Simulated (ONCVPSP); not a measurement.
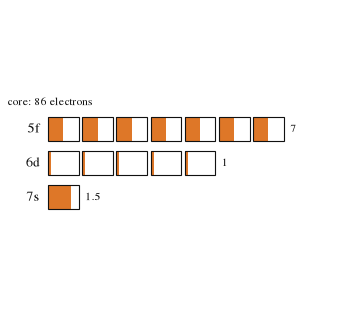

*The valence shells of the reference configuration: a box for each of the 2l + 1 orbitals, shaded by the share of the shell that is filled, with the electron count at the right.*

# Pseudopotential generation for Cm

Curium (Cm, Z = 96), core [Rn], reference valence 5f7 6d1 7s1.5 (an ion of charge +0.5), valence charge 10. Computed at this level: ONCV potential, PBE, scalar-relativistic, made with ONCVPSP 4.0.1.

### The input
```
# ATOM AND REFERENCE CONFIGURATION
# atsym  z   nc   nv     iexc    psfile
  Cm 96.00   15    3        4      upf
#
#   n    l    f
    1    0    2.00
    2    0    2.00
    2    1    6.00
    3    0    2.00
    3    1    6.00
    3    2   10.00
    4    0    2.00
    4    1    6.00
    4    2   10.00
    4    3   14.00
    5    0    2.00
    5    1    6.00
    5    2   10.00
    6    0    2.00
    6    1    6.00
    5    3    7.00
    6    2    1.00
    7    0    1.50
#
# PSEUDOPOTENTIAL AND OPTIMIZATION
# lmax
    3
#
#   l,   rc,      ep,       ncon, nbas, qcut
    0    3.20    0.00    3    6    1.90
    1    2.85    0.47    4    8    2.80
    2    3.65    0.00    3    8    3.70
    3    1.60    0.00    5   10   11.40
#
# LOCAL POTENTIAL
# lloc, lpopt,  rc(5),   dvloc0
    4    3    1.20    2.00
#
# VANDERBILT-KLEINMAN-BYLANDER PROJECTORs
# l, nproj, debl
    0    2    2.50
    1    2    0.55
    2    3    0.70
    3    1    1.30
#
# MODEL CORE CHARGE
# icmod, fcfact, rcfact
    2    0.35    1.05
#
# LOG DERIVATIVE ANALYSIS
# epsh1, epsh2, depsh
   -2.00    5.00    0.02
#
# OUTPUT GRID
# rlmax, drl
    6.00    0.01
#
# TEST CONFIGURATIONS
# ncnf
    4
# nvcnf
#   n    l    f
    3
    5    3    7.00
    6    2    1.00
    7    0    2.00
#
    3
    5    3    7.00
    6    2    1.00
    7    0    1.00
#
    3
    5    3    7.00
    6    2    1.00
    7    0    0.00
#
    3
    5    3    6.00
    6    2    2.00
    7    0    2.00
#
```

Hardware: 1 CPU thread, shared host.

Run as:
```bash
oncvpsp.x < Cm.dat > Cm.out
```

### The program's output (extracts)
```
ONCVPSP  (Optimized Norm-Conservinng Vanderbilt PSeudopotential)
scalar-relativistic version 4.0.1

#   n    l    f        energy (Ha)
    1    0    2.00    -4.7402575E+03
    2    0    2.00    -9.0120863E+02
    2    1    6.00    -7.3599912E+02
    3    0    2.00    -2.3083149E+02
    3    1    6.00    -1.8547977E+02
    3    2   10.00    -1.4894502E+02
    4    0    2.00    -6.0467480E+01
    4    1    6.00    -4.5694172E+01
    4    2   10.00    -3.1798803E+01
    4    3   14.00    -1.7396028E+01
    5    0    2.00    -1.3868509E+01
    5    1    6.00    -9.2075512E+00
    5    2   10.00    -4.5606285E+00
    6    0    2.00    -2.1725188E+00
    6    1    6.00    -1.0663250E+00
    5    3    7.00    -3.6222403E-01
    6    2    1.00    -1.7609751E-01
    7    0    1.50    -2.6151552E-01

Reference configufation results
  iterations    28
  all-electron total energy (Ha)   -3.12255495D+04

Begin loop to  construct optimized pseudo wave functions
and semi-local pseudopoentials for all angular momenta

   Wellstate for l =  0  n = 10
     eigenvalue =   2.2385
     asymptotic potential =   2.7385
     half-point radius =  5.6944

Calculating optimized projector #   1

 for l=   0

    Fraction of norm inside rc  0.388906
    Optimizing pswf for qcut=   1.90 a_B^-1,  ecut=   1.81 Ha
    Residual kinetic energy error=  1.77D-03 Ha

    Energy error per electron        Cutoff
         Ha          eV             Ha
         0.01000     0.27211        1.22
         0.00100     0.02721        2.30
         0.00010     0.00272        8.07
         0.00001     0.00027       14.13

Calculating optimized projector #   2

 for l=   0

    Fraction of norm inside rc  0.165017
    Optimizing pswf for qcut=   1.90 a_B^-1,  ecut=   1.81 Ha
    Residual kinetic energy error=  3.12D-01 Ha

    Energy error per electron        Cutoff
         Ha          eV             Ha
         0.01000     0.27211       10.15
         0.00100     0.02721       13.84
         0.00010     0.00272       23.71
         0.00001     0.00027       48.33

   Wellstate for l =  1  n =  8
     eigenvalue =   0.4700
     asymptotic potential =   0.9700
     half-point radius =  6.5282

   Wellstate for l =  1  n =  8
     eigenvalue =   1.0200
     asymptotic potential =   1.5200
     half-point radius =  4.7072

Calculating optimized projector #   1

 for l=   1

    Fraction of norm inside rc  0.152885
    Optimizing pswf for qcut=   2.80 a_B^-1,  ecut=   3.93 Ha
    Residual kinetic energy error=  4.50D-03 Ha

    Energy error per electron        Cutoff
         Ha          eV             Ha
         0.01000     0.27211        1.98
         0.00100     0.02721       19.21
         0.00010     0.00272       25.81
         0.00001     0.00027       35.18

Calculating optimized projector #   2

 for l=   1

    Fraction of norm inside rc  0.257992
    Optimizing pswf for qcut=   2.80 a_B^-1,  ecut=   3.93 Ha
    Residual kinetic energy error=  2.34D-03 Ha

    Energy error per electron        Cutoff
         Ha          eV             Ha
         0.01000     0.27211        3.30
         0.00100     0.02721       14.67
         0.00010     0.00272       33.05
         0.00001     0.00027       43.17

   Wellstate for l =  2  n =  8
     eigenvalue =   0.5239
     asymptotic potential =   1.0239
     half-point radius =  8.1057

   Wellstate for l =  2  n =  9
     eigenvalue =   1.2239
     asymptotic potential =   1.7239
     half-point radius =  7.3107

Calculating optimized projector #   1

 for l=   2

    Fraction of norm inside rc  0.753204
    Optimizing pswf for qcut=   3.70 a_B^-1,  ecut=   6.83 Ha
    Residual kinetic energy error=  1.90D-06 Ha

    Energy error per electron        Cutoff
         Ha          eV             Ha
         0.01000     0.27211        3.50
         0.00100     0.02721        4.68
         0.00010     0.00272        5.50
         0.00001     0.00027        6.57

Calculating optimized projector #   2

 for l=   2

    Fraction of norm inside rc  0.182758
    Optimizing pswf for qcut=   3.70 a_B^-1,  ecut=   6.83 Ha
    Residual kinetic energy error=  1.05D-05 Ha

    Energy error per electron        Cutoff
         Ha          eV             Ha
         0.01000     0.27211        3.77
         0.00100     0.02721        4.99
         0.00010     0.00272        6.02
         0.00001     0.00027        7.55

Calculating optimized projector #   3

 for l=   2

    Fraction of norm inside rc  0.220532
    Optimizing pswf for qcut=   3.70 a_B^-1,  ecut=   6.83 Ha
    Residual kinetic energy error=  6.05D-05 Ha

    Energy error per electron        Cutoff
         Ha          eV             Ha
         0.01000     0.27211        4.55
         0.00100     0.02721        5.68
         0.00010     0.00272        6.95
         0.00001     0.00027        8.84

Calculating optimized projector #   1

 for l=   3

    Fraction of norm inside rc  0.797412
    Optimizing pswf for qcut=  11.41 a_B^-1,  ecut=  65.11 Ha
    Residual kinetic energy error=  1.87D-06 Ha

    Energy error per electron        Cutoff
         Ha          eV             Ha
         0.01000     0.27211       43.13
         0.00100     0.02721       50.77
         0.00010     0.00272       56.68
         0.00001     0.00027       61.71

Construct Vanderbilt / Kleinmman-Bylander projectors

B matrix Hermiticity error, ll=   0
   1   2    1.0285E-04

  Orthonormal projector coefficients  9.8798E+00  1.2265E+00

B matrix Hermiticity error, ll=   1
   1   2   -3.2093E-05

  Orthonormal projector coefficients  1.0441E+01  2.2476E+00

B matrix Hermiticity error, ll=   2
   1   2   -3.3044E-05
   1   3    5.8617E-05
   2   3    3.0515E-05

  Orthonormal projector coefficients  3.6480E+00 -9.6715E-01 -1.3775E-01

Model core correction analysis
  based on d2Exc/dn_idn_j

d2excae - all-electron derivatives

   -1.576220D-02   -4.294616D-03   -2.199922D-03
   -4.294409D-03   -1.818095D-02   -1.888087D-02
   -2.199427D-03   -1.887889D-02   -2.681559D-02

d2excps - pseudofunction derivatives with no core correction

   -4.113462D-02   -8.264018D-03   -2.844934D-03
   -8.262809D-03   -2.754878D-02   -2.407384D-02
   -2.843770D-03   -2.406473D-02   -3.076309D-02

rms 2nd derivative error    9.622280E-03

amplitude prefactor, scale prefactor
   10.1669    1.1631

d2excps - pseudofunction derivatives with core correction

   -3.517034D-02   -5.738089D-03   -2.179025D-03
   -5.737718D-03   -2.068826D-02   -2.042676D-02
   -2.178330D-03   -2.042518D-02   -2.754645D-02

rms 2nd derivative error    6.603411E-03

Pseudoatom total energy  -26.776754

Diagnostic tests using Vanderbilt-Kleinman-Bylander pseudopotentials
  1 or more projectors used as specified by nproj input data

   l    rcore       rmatch      e in        delta e   norm test  slope test

   0   3.2180871   3.3157952  -0.2615155   0.0000147   1.0000376   1.0008088
   0   3.2180871   3.3157952   2.2384845   0.0003209   1.0000498   1.0000498

   1   2.8552108   2.9419012   0.4700000   0.0000055   1.0001535   1.0001535
run_diag: lschvkbbe ERROR   2   2   1  60  1.02000001E+00  8.68000009E-01
   1   2.8552108   2.9419012   1.0200000  -0.1520000   0.0081689   0.0124586

   2   3.6707379   3.7821894  -0.1760975  -0.0000077   1.0000144   0.9999650
   2   3.6707379   3.7821894   0.5239025  -0.0000067   1.0001296   1.0001296
   2   3.6707379   3.7821894   1.2239025  -0.0000085   1.0000488   1.0000488

   3   1.6078000   1.6566163  -0.3622240   0.0000013   1.0000017   1.0000030

 Testing for bound ghosts
   n   l    E NL Schr. Eq   E Basis Diag.   E Cutoff

       0                       -4.076294     12.07  WARNING - GHOST(-)
   1   0       -0.261501       -0.260968     12.07

       1                       -0.803805     36.86  WARNING - GHOST(-)
   2   1       -0.116513       -0.098946     36.86

   3   2       -0.176105       -0.175999     32.91

   4   3       -0.362223       -0.361260    191.09

 Testing for highly-localized positive-energy ghosts
       l    <radius>/rc     E Basis Diag.   E Cutoff

       0        0.434333        1.759461     12.07  WARNING - GHOST(+)

       1        0.274195        3.866018     36.86  WARNING - GHOST(+)

       2        0.265849        1.743861     32.91  WARNING - GHOST(+)

Test configuration 0

   n   l     f        eae           eps        diff
   1   0  2.0000-4740.25746108
   2   0  2.0000 -901.20862555
   2   1  6.0000 -735.99911591
   3   0  2.0000 -230.83149306
   3   1  6.0000 -185.47977138
   3   2 10.0000 -148.94501760
   4   0  2.0000  -60.46748003
   4   1  6.0000  -45.69417151
   4   2 10.0000  -31.79880264
   4   3 14.0000  -17.39602813
   5   0  2.0000  -13.86850856
   5   1  6.0000   -9.20755120
   5   2 10.0000   -4.56062849
   6   0  2.0000   -2.17251879
   6   1  6.0000   -1.06632496
   5   3  7.0000   -0.36222403   -0.36222274    1.29D-06
   6   2  1.0000   -0.17609751   -0.17610524   -7.74D-06
   7   0  1.5000   -0.26151552   -0.26150077    1.47D-05

    Total energies and differences
      AE_ref= -3.12255495D+04  AE_tst= -3.12255495D+04  dif=  0.00D+00
      PS_ref= -2.67767537D+01  PS_tst= -2.67767537D+01  dif= -1.67D-13
      PSP excitation error=  1.67D-13

Test configuration 1

   n   l     f        eae           eps        diff
   1   0  2.0000-4740.14456048
   2   0  2.0000 -901.09617575
   2   1  6.0000 -735.88666350
   3   0  2.0000 -230.71916130
   3   1  6.0000 -185.36743884
   3   2 10.0000 -148.83270103
   4   0  2.0000  -60.35510509
   4   1  6.0000  -45.58179679
   4   2 10.0000  -31.68643659
   4   3 14.0000  -17.28367390
   5   0  2.0000  -13.75614870
   5   1  6.0000   -9.09517914
   5   2 10.0000   -4.44826456
   6   0  2.0000   -2.05989006
   6   1  6.0000   -0.95364642
   5   3  7.0000   -0.24988151   -0.25034631   -4.65D-04
   6   2  1.0000   -0.07374954   -0.07376584   -1.63D-05
   7   0  2.0000   -0.16635620   -0.16642023   -6.40D-05

    Total energies and differences
      AE_ref= -3.12255495D+04  AE_tst= -3.12256561D+04  dif= -1.07D-01
      PS_ref= -2.67767537D+01  PS_tst= -2.68834139D+01  dif= -1.07D-01
      PSP excitation error=  7.36D-05

Test configuration 2

   n   l     f        eae           eps        diff
   1   0  2.0000-4740.38169311
   2   0  2.0000 -901.33230017
   2   1  6.0000 -736.12279464
   3   0  2.0000 -230.95495246
   3   1  6.0000 -185.60323064
   3   2 10.0000 -149.06846491
   4   0  2.0000  -60.59098764
   4   1  6.0000  -45.81767896
   4   2 10.0000  -31.92229946
   4   3 14.0000  -17.51950372
   5   0  2.0000  -13.99198447
   5   1  6.0000   -9.33104959
   5   2 10.0000   -4.68413929
   6   0  2.0000   -2.29636862
   6   1  6.0000   -1.18986085
   5   3  7.0000   -0.48560175   -0.48562885   -2.71D-05
   6   2  1.0000   -0.28776700   -0.28800881   -2.42D-04
   7   0  1.0000   -0.36333840   -0.36346337   -1.25D-04

    Total energies and differences
      AE_ref= -3.12255495D+04  AE_tst= -3.12253936D+04  dif=  1.56D-01
      PS_ref= -2.67767537D+01  PS_tst= -2.66207750D+01  dif=  1.56D-01
      PSP excitation error= -1.04D-04

Test configuration 3

   n   l     f        eae           eps        diff
   1   0  2.0000-4740.65808961
   2   0  2.0000 -901.60723908
   2   1  6.0000 -736.39774501
   3   0  2.0000 -231.22917734
   3   1  6.0000 -185.87745222
   3   2 10.0000 -149.34267322
   4   0  2.0000  -60.86531688
   4   1  6.0000  -46.09200579
   4   2 10.0000  -32.19659781
   4   3 14.0000  -17.79373307
   5   0  2.0000  -14.26617465
   5   1  6.0000   -9.60530148
   5   2 10.0000   -4.95844782
   6   0  2.0000   -2.57127841
   6   1  6.0000   -1.46269050
   5   3  7.0000   -0.75912381   -0.76132099   -2.20D-03
   6   2  1.0000   -0.53375787   -0.53543249   -1.67D-03

    Total energies and differences
      AE_ref= -3.12255495D+04  AE_tst= -3.12249220D+04  dif=  6.27D-01
      PS_ref= -2.67767537D+01  PS_tst= -2.61482022D+01  dif=  6.29D-01
      PSP excitation error= -1.11D-03

Test configuration 4

   n   l     f        eae           eps        diff
   1   0  2.0000-4740.32524813
   2   0  2.0000 -901.28630742
   2   1  6.0000 -736.07618682
   3   0  2.0000 -230.92239639
   3   1  6.0000 -185.57067240
   3   2 10.0000 -149.03530446
   4   0  2.0000  -60.55591359
   4   1  6.0000  -45.78204552
   4   2 10.0000  -31.88660286
   4   3 14.0000  -17.48529398
   5   0  2.0000  -13.95219824
   5   1  6.0000   -9.28630587
   5   2 10.0000   -4.62933008
   6   0  2.0000   -2.17976713
   6   1  6.0000   -1.04222303
   5   3  6.0000   -0.38929766   -0.42555666   -3.63D-02
   6   2  2.0000   -0.10565058   -0.10993830   -4.29D-03
   7   0  2.0000   -0.18172450   -0.18025226    1.47D-03

    Total energies and differences
      AE_ref= -3.12255495D+04  AE_tst= -3.12254246D+04  dif=  1.25D-01
      PS_ref= -2.67767537D+01  PS_tst= -2.66383398D+01  dif=  1.38D-01
      PSP excitation error= -1.35D-02
```

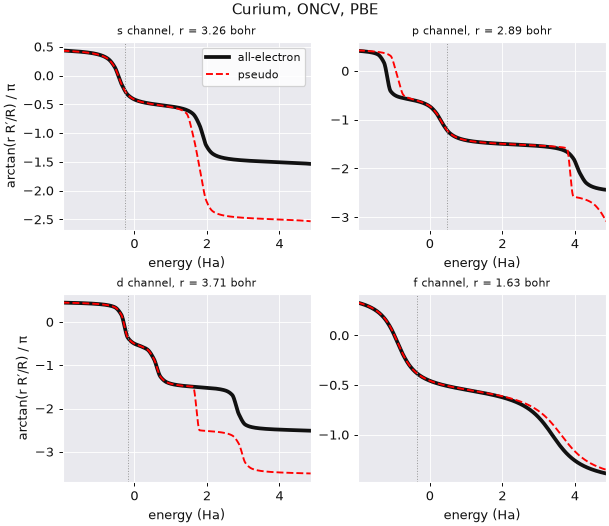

*Unwrapped phase arctan(r R′/R) in units of π against energy, all-electron (solid) and pseudo (dashed); the pseudo phase is matched to the all-electron one at the reference energy. Here R(r) is the radial function. A near-vertical step is a level narrower than the spacing of the points behind the curves. The dotted line marks the reference energy of the channel.*

- Ghost states: Going away from the reference energies, the phases part by more than π/2 in: s at about 1.7 Ha (above its reference energy, pseudo phase lower, at the flagged ghost); p at about 3.9 Ha (above its reference energy, pseudo phase lower, at the flagged ghost); p at about -0.9 Ha (below its reference energy, pseudo phase higher, at the flagged ghost); d at about 1.7 Ha (above its reference energy, pseudo phase lower, at the flagged ghost). Such a step is either a state that only one of the two atoms has or an ordinary level shifted in energy. The separate test gives: GHOST(-) flagged for s at -110.9 eV, p at -21.9 eV; GHOST(+) flagged for s at 47.9 eV, p at 105.2 eV, d at 47.5 eV. The other bound ghosts lie below the range of the plot.
- Range over which the phases agree within 0.05 rad: s: up to about 1.1 Ha; p: between about -0.5 and 3.2 Ha; d: up to about 1.7 Ha; f: up to about 2.2 Ha.

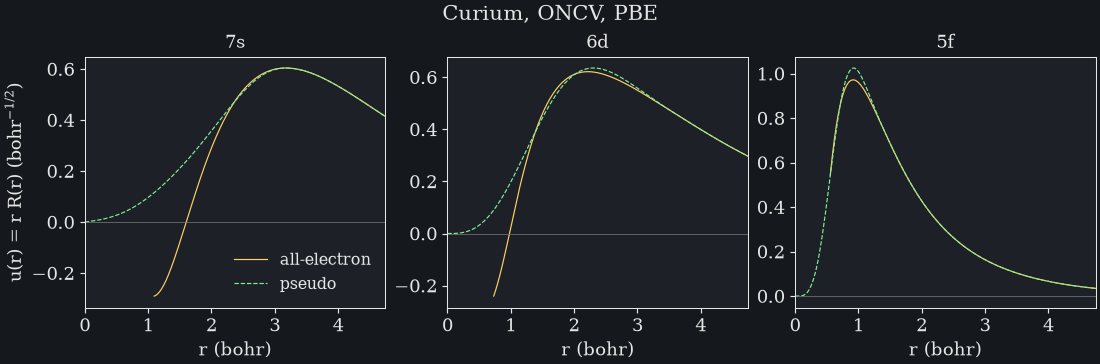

*Partial waves u(r) = r R(r), all-electron (solid) and pseudo (dashed). The innermost oscillations of some all-electron curves aren't drawn. Reference configuration 5f7 6d1 7s1.5.*

- Matching radii: 7s at 3.20 bohr; 6d at 3.65 bohr; 5f at 1.60 bohr. The curves merge smoothly, so the plot gives these only roughly.
- Nodes of the pseudo-waves: 7s has no node; 6d has no node; 5f has no node.
- Cutoffs needed: 51 Ha (loose) and 57 Ha (tight), as the cutoffs at which the residual kinetic energy of the hardest occupied pseudo-wave falls to 1 and 0.1 mHa per electron. The potential isn't sound: its ghost test gives GHOST(-) flagged for s at -110.9 eV, p at -21.9 eV; GHOST(+) flagged for s at 47.9 eV, p at 105.2 eV, d at 47.5 eV.

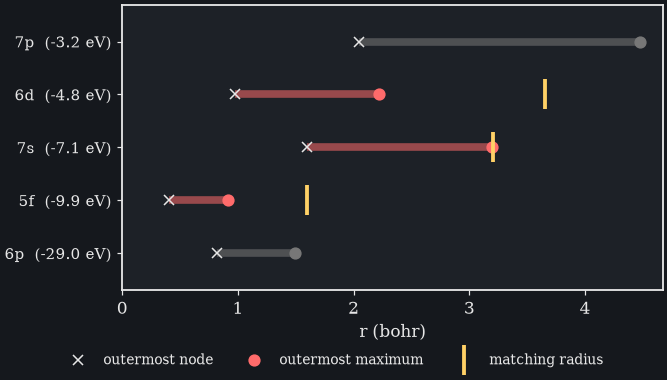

*Outer shells of the all-electron reference atom: each bar runs from the outermost node (or the nucleus) to the outermost maximum of u(r); the tick is the radius chosen for the pseudo-wave. Shells without a tick have no pseudo-wave of their own. Levels, nodes and maxima are from ld1.x, scalar-relativistic.*

- Radii against the shells: 5f: 1.60 bohr, outside the maximum; 7s: 3.20 bohr, outside the maximum; 6d: 3.65 bohr, outside the maximum.

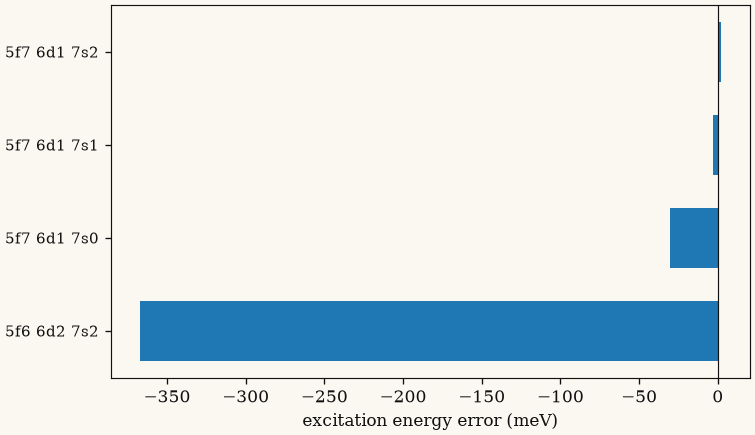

*Errors, all-electron minus pseudo, of the energies of valence configurations relative to the unpolarised reference 5f7 6d1 7s1.5.*

- Worst configuration: 5f6 6d2 7s2 (neutral): the error is -367 meV on an all-electron energy of +3.40 eV relative to the reference, or 11 %.
- Configurations within 10 meV and within 50 meV: 2 and 3 of 4.

### Key numbers

- outcome: generated, with a ghost state
- cutoffs needed: 51 Ha and 57 Ha (the cutoffs at which the residual kinetic energy of the hardest occupied pseudo-wave falls to 1 and 0.1 mHa per electron)
- ghost test: GHOST(-) flagged for s at -110.9 eV, p at -21.9 eV; GHOST(+) flagged for s at 47.9 eV, p at 105.2 eV, d at 47.5 eV
- largest excitation error: -367 meV (all-electron minus pseudo) for 5f6 6d2 7s2, out of 4 test configurations
- rms error of d²Exc/dni dnj: 9.62 mHa without and 6.60 mHa with the model core
- clearest signs, in the scattering phases, of states that the all-electron atom lacks: s near 1.8 Ha, d near 1.7 Ha
- range over which the phases arctan(r R′/R) at the test radius agree within 0.05 rad (a looser test near the poles than one of phase shifts): s: up to about 1.1 Ha; p: between about -0.5 and 3.2 Ha; d: up to about 1.7 Ha; f: up to about 2.2 Ha
- wall time: 5.6 s

### Notes

The potential has a bound ghost state, so it can't be used as it stands. An excitation error of 367 meV in its own tests makes this a poorly transferable potential.
